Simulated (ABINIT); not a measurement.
**Positron calculation of KAs$_{2}$ (part 1 of 2)**

The run: positron calculation of KAs$_{2}$ (P4/mmm, 3 atoms in the cell). Method and program: Kohn-Sham DFT of a periodic cell, PBE, JTH PAW PBE v2.0, no spin polarisation (ABINIT 10.8.3).

The structure was built on a prototype by a generator; it need not be a known phase.

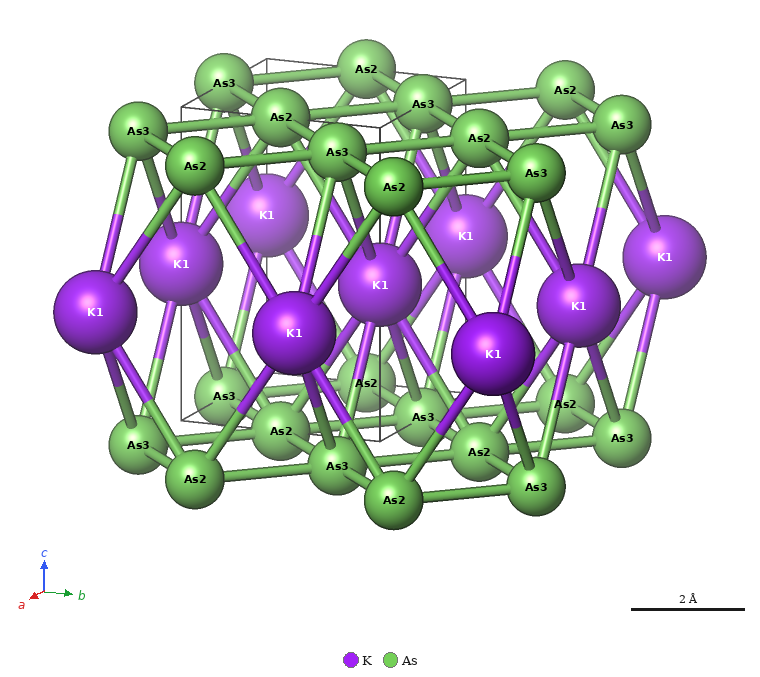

The structure (ball-and-stick view of the cell of the calculation, repeated 2 × 2 × 1, seen slightly off an axis; atoms are numbered from 1 in the order of the input). An atom can appear more than once, as a periodic image. Near neighbours in the periodic cell (some may lie outside the picture): K has 8 As at 3.45 Å; As has 4 As at 2.71 Å and 4 K at 3.45 Å.

The input:
```
# Datasets
ndtset 2

# Pseudopotentials
pp_dirpath "./"
pseudos "K.GGA_PBE-JTH.xml, As.GGA_PBE-JTH.xml"

# Structure
acell 3*1.0 Angstrom
rprim
     3.8344100000     0.0000000000     0.0000000000
     0.0000000000     3.8344100000     0.0000000000
     0.0000000000     0.0000000000     5.7260400000
ntypat 2
znucl 19 33
natom 3
typat 1 2 2
xred
            0.0            0.0            1/2
            0.0            1/2            0.0
            1/2            0.0            0.0

# Plane-wave basis
ecut 16.0
pawecutdg 32.0

# Exchange and correlation
ixc 11

# SCF cycle
nstep 80

# Output
iomode 3
prteig 0
prtebands 0
prtwf 0

# Dataset 1: electrons
kptopt1 1
ngkpt1 5 5 4
nshiftk1 1
shiftk1 0.0 0.0 0.0
nband1 24
occopt1 3
tsmear1 0.05 eV
tolvrs1 1.0e-10
prtden1 1

# Dataset 2: positron in the electrons' density
positron2 1
ixcpositron2 3
getden2 1
kptopt2 0
nkpt2 1
kpt2 0.0 0.0 0.0
nband2 1
occopt2 2
occ2 1.0
posocc2 1.0
toldfe2 1.0e-7
nline2 10
nnsclo2 2
optforces2 0
optstress2 0
prtden2 0
```

Run on 1 thread of Arm Neoverse V1, 24 GiB of memory available, shared host.

Launch command:
```bash
abinit run.abi > log 2>&1
```

Output:
```
.Version 10.8.3 of ABINIT
 DATASET    1 : space group P4/m m m (#123); Bravais tP (primitive tetrag.)
================================================================================
 Values of the parameters that define the memory need for DATASET  1.
     intxc =       0    ionmov =       0      iscf =      17    lmnmax =      18
     lnmax =       6     mgfft =      40  mpssoang =       3    mqgrid =    3001
     natom =       3  nloc_mem =       2    nspden =       1   nspinor =       1
    nsppol =       1      nsym =      16    n1xccc =       1    ntypat =       2
    occopt =       3   xclevel =       2
       mpw =        1759          nfft =       36000          nkpt =          18
 PAW method is used; the additional fine FFT grid is defined by:
   mgfftf=        60    nfftf =     96000
================================================================================
================================================================================

 DATASET    2 : space group P4/m m m (#123); Bravais tP (primitive tetrag.)
================================================================================
 Values of the parameters that define the memory need for DATASET  2.
     intxc =       0    ionmov =       0      iscf =      17    lmnmax =      18
     lnmax =       6     mgfft =      40  mpssoang =       3    mqgrid =    3001
     natom =       3  nloc_mem =       2    nspden =       1   nspinor =       1
    nsppol =       1      nsym =      16    n1xccc =       1    ntypat =       2
    occopt =       2   xclevel =       2
       mpw =         886          nfft =       36000          nkpt =           1
 PAW method is used; the additional fine FFT grid is defined by:
   mgfftf=        60    nfftf =     96000
================================================================================
================================================================================

--------------------------------------------------------------------------------
------------- Echo of variables that govern the present computation ------------
--------------------------------------------------------------------------------
 -outvars: echo values of preprocessed input variables --------
            acell      1.8897261259E+00  1.8897261259E+00  1.8897261259E+00 Bohr
              amu      3.90983000E+01  7.49215900E+01
             ecut      1.60000000E+01 Hartree
           getden1          0
           getden2          1
              ixc          11
      ixcpositron1          1
      ixcpositron2          3
           jdtset        1    2
           kptopt1          1
           kptopt2          0
         kptrlatt        5    0    0      0    5    0      0    0    4
          kptrlen1     3.62299238E+01
          kptrlen2     3.00000000E+01
            natom           3
            nband1         24
            nband2          1
           ndtset           2
            ngfft          30      30      40
          ngfftdg          40      40      60
             nkpt1         18
             nkpt2          1
            nline1          4
            nline2         10
           nnsclo1          0
           nnsclo2          2
            nstep          80
             nsym          16
           ntypat           2
           occopt1          3
           occopt2          2
        optforces1          2
        optforces2          0
        optstress1          1
        optstress2          0
        pawecutdg      3.20000000E+01 Hartree
         positron1          0
         positron2          1
           prtden1          1
           prtden2          0
        prtebands           0
           prteig           0
            prtwf           0
            rprim      3.8344100000E+00  0.0000000000E+00  0.0000000000E+00
                       0.0000000000E+00  3.8344100000E+00  0.0000000000E+00
                       0.0000000000E+00  0.0000000000E+00  5.7260400000E+00
           shiftk1     0.00000000E+00  0.00000000E+00  0.00000000E+00
           shiftk2     5.00000000E-01  5.00000000E-01  5.00000000E-01
          spgroup         123
           toldfe1     0.00000000E+00 Hartree
           toldfe2     1.00000000E-07 Hartree
           tolvrs1     1.00000000E-10
           tolvrs2     0.00000000E+00
           tsmear1     1.83746611E-03 Hartree
           tsmear2     1.00000000E-02 Hartree
            typat      1  2  2
           useylm           1
           xangst      0.0000000000E+00  0.0000000000E+00  2.8630200000E+00
                       0.0000000000E+00  1.9172050000E+00  0.0000000000E+00
                       1.9172050000E+00  0.0000000000E+00  0.0000000000E+00
            xcart      0.0000000000E+00  0.0000000000E+00  5.4103236930E+00
                       0.0000000000E+00  3.6229923772E+00  0.0000000000E+00
                       3.6229923772E+00  0.0000000000E+00  0.0000000000E+00
             xred      0.0000000000E+00  0.0000000000E+00  5.0000000000E-01
                       0.0000000000E+00  5.0000000000E-01  0.0000000000E+00
                       5.0000000000E-01  0.0000000000E+00  0.0000000000E+00
            znucl       19.00000   33.00000

================================================================================

 chkinp: Checking input parameters for consistency, jdtset=   1.

 chkinp: Checking input parameters for consistency, jdtset=   2.

================================================================================
== DATASET  1 ==================================================================

--- !DatasetInfo
iteration_state: {dtset: 1, }
dimensions: {natom: 3, nkpt: 18, mband: 24, nsppol: 1, nspinor: 1, nspden: 1, mpw: 1759, }
cutoff_energies: {ecut:  16.0, pawecutdg:  32.0, }
electrons: {nelect:   3.90000000E+01, charge:   0.00000000E+00, occopt:   3.00000000E+00, tsmear:   1.83746611E-03, }
meta: {optdriver: 0, ionmov: 0, optcell: 0, iscf: 17, paral_kgb: 0, }
...

 Exchange-correlation functional for the present dataset will be:
  GGA: Perdew-Burke-Ernzerhof functional - ixc=11
  J.P.Perdew, K.Burke, M.Ernzerhof, PRL 77, 3865 (1996)

 Real(R)+Recip(G) space primitive vectors, cartesian coordinates (Bohr,Bohr^-1):
 R(1)=  7.2459848  0.0000000  0.0000000  G(1)=  0.1380075  0.0000000  0.0000000
 R(2)=  0.0000000  7.2459848  0.0000000  G(2)=  0.0000000  0.1380075  0.0000000
 R(3)=  0.0000000  0.0000000 10.8206474  G(3)=  0.0000000  0.0000000  0.0924159
 Unit cell volume ucvol=  5.6813046E+02 bohr^3
 Angles (23,13,12)=  9.00000000E+01  9.00000000E+01  9.00000000E+01 degrees

 Coarse grid specifications (used for wave-functions):

 getcut: wavevector=  0.0000  0.0000  0.0000  ngfft=  30  30  40
         ecut(hartree)=     16.000   => boxcut(ratio)=   2.05297

 Fine grid specifications (used for densities):

 getcut: wavevector=  0.0000  0.0000  0.0000  ngfft=  40  40  60
         ecut(hartree)=     32.000   => boxcut(ratio)=   2.16782

--- Pseudopotential description ------------------------------------------------
- pspini: atom type   1  psp file is ./K.GGA_PBE-JTH.xml
 Pseudopotential format is: paw10
 basis_size (lnmax)=  5 (lmn_size= 13), orbitals=   0   0   1   1   2
 Spheres core radius: rc_sph= 2.10865939
 Shapefunction is SIN type: shapef(r)=[sin(pi*r/rshp)/(pi*r/rshp)]**2
 Radius for shape functions =  2.00653367
 Compensation charge density is not taken into account in XC energy/potential

- pspini: atom type   2  psp file is ./As.GGA_PBE-JTH.xml
 Pseudopotential format is: paw10
 basis_size (lnmax)=  6 (lmn_size= 18), orbitals=   0   0   1   1   2   2
 Spheres core radius: rc_sph= 2.10391912
 Shapefunction is BESSEL type: shapef(r,l)=aa(1,l)*jl(q(1,l)*r)+aa(2,l)*jl(q(2,l)*r)
 Radius for shape functions =  1.70360438
 Compensation charge density is not taken into account in XC energy/potential

   2.32659889E+03                                ecore*ucvol(ha*bohr**3)
--------------------------------------------------------------------------------

================================================================================

--- !BeginCycle
iteration_state: {dtset: 1, }
solver: {iscf: 17, nstep: 80, nline: 4, wfoptalg: 10, }
tolerances: {tolvrs: 1.00E-10, }
...

     iter   Etot(hartree)      deltaE(h)  residm     nres2
 ETOT  1  -255.53629938971    -2.555E+02 1.107E+00 6.996E+00
 ETOT  2  -256.29321844080    -7.569E-01 1.037E-02 4.117E+00
 ETOT  3  -256.28337419617     9.844E-03 5.716E-03 1.272E+00
 ETOT  4  -256.27989242517     3.482E-03 8.511E-04 5.624E-02
 ETOT  5  -256.27966328122     2.291E-04 6.465E-04 3.436E-02
 ETOT  6  -256.27961937519     4.391E-05 3.271E-04 2.125E-03
 ETOT  7  -256.27965960242    -4.023E-05 1.951E-04 3.049E-03
 ETOT  8  -256.27966162076    -2.018E-06 8.973E-05 3.307E-04
 ETOT  9  -256.27966154306     7.770E-08 9.161E-05 7.489E-05
 ETOT 10  -256.27966153865     4.403E-09 7.064E-05 1.212E-06
 ETOT 11  -256.27966163343    -9.477E-08 6.766E-05 1.183E-06
 ETOT 12  -256.27966163532    -1.890E-09 5.129E-05 1.746E-07
 ETOT 13  -256.27966163655    -1.233E-09 4.642E-05 5.612E-08
 ETOT 14  -256.27966163659    -4.110E-11 4.278E-05 1.644E-08
 ETOT 15  -256.27966163658     1.370E-11 3.015E-05 1.424E-10
 ETOT 16  -256.27966163658    -6.025E-12 4.570E-05 3.419E-10
 ETOT 17  -256.27966163658     3.809E-12 3.015E-05 4.853E-12

 At SCF step   17       nres2   =  4.85E-12 < tolvrs=  1.00E-10 =>converged.

 Cartesian components of stress tensor (hartree/bohr^3)
  sigma(1 1)=  1.88556340E-06  sigma(3 2)=  0.00000000E+00
  sigma(2 2)=  1.88556340E-06  sigma(3 1)=  0.00000000E+00
  sigma(3 3)= -7.97518802E-06  sigma(2 1)=  0.00000000E+00

--- !ResultsGS
iteration_state: {dtset: 1, }
comment   : Summary of ground state results
lattice_vectors:
- [  7.2459848,   0.0000000,   0.0000000, ]
- [  0.0000000,   7.2459848,   0.0000000, ]
- [  0.0000000,   0.0000000,  10.8206474, ]
lattice_lengths: [   7.24598,    7.24598,   10.82065, ]
lattice_angles: [ 90.000,  90.000,  90.000, ] # degrees, (23, 13, 12)
lattice_volume:   5.6813046E+02
convergence: {deltae:  3.809E-12, res2:  4.853E-12, residm:  3.015E-05, diffor: null, }
etotal    :  -2.56279662E+02
entropy   :   0.00000000E+00
fermie    :   1.68531534E-01
cartesian_stress_tensor: # hartree/bohr^3
- [  1.88556340E-06,   0.00000000E+00,   0.00000000E+00, ]
- [  0.00000000E+00,   1.88556340E-06,   0.00000000E+00, ]
- [  0.00000000E+00,   0.00000000E+00,  -7.97518802E-06, ]
pressure_GPa:   4.1229E-02
xred      :
- [  0.0000E+00,   0.0000E+00,   5.0000E-01,  K]
- [  0.0000E+00,   5.0000E-01,   0.0000E+00, As]
- [  5.0000E-01,   0.0000E+00,   0.0000E+00, As]
cartesian_forces: # hartree/bohr
- [ -0.00000000E+00,  -0.00000000E+00,  -0.00000000E+00, ]
- [ -0.00000000E+00,  -0.00000000E+00,  -0.00000000E+00, ]
- [ -0.00000000E+00,  -0.00000000E+00,  -0.00000000E+00, ]
force_length_stats: {min:   0.00000000E+00, max:   0.00000000E+00, mean:   0.00000000E+00, }
...

 Integrated electronic density in atomic spheres:
 ------------------------------------------------
 Atom  Sphere_radius  Integrated_density
    1        2.10866          7.17112506
    2        2.10392         12.56238354
    3        2.10392         12.56238354

================================================================================

 ----iterations are completed or convergence reached----

 Mean square residual over all n,k,spin=   18.234E-08; max=  30.149E-06
 reduced coordinates (array xred) for    3 atoms
       0.000000000000      0.000000000000      0.500000000000
       0.000000000000      0.500000000000      0.000000000000
       0.500000000000      0.000000000000      0.000000000000
 rms dE/dt=  0.0000E+00; max dE/dt=  0.0000E+00; dE/dt below (all hartree)
    1       0.000000000000      0.000000000000      0.000000000000
    2       0.000000000000      0.000000000000      0.000000000000
    3       0.000000000000      0.000000000000      0.000000000000

 cartesian coordinates (angstrom) at end:
    1      0.00000000000000     0.00000000000000     2.86302000000000
    2      0.00000000000000     1.91720500000000     0.00000000000000
    3      1.91720500000000     0.00000000000000     0.00000000000000
```

Time and hardware: the ABINIT run behind this (3 atoms in its input) took 40 s of wall time on one thread of Arm Neoverse V1. The machine was shared with other jobs.
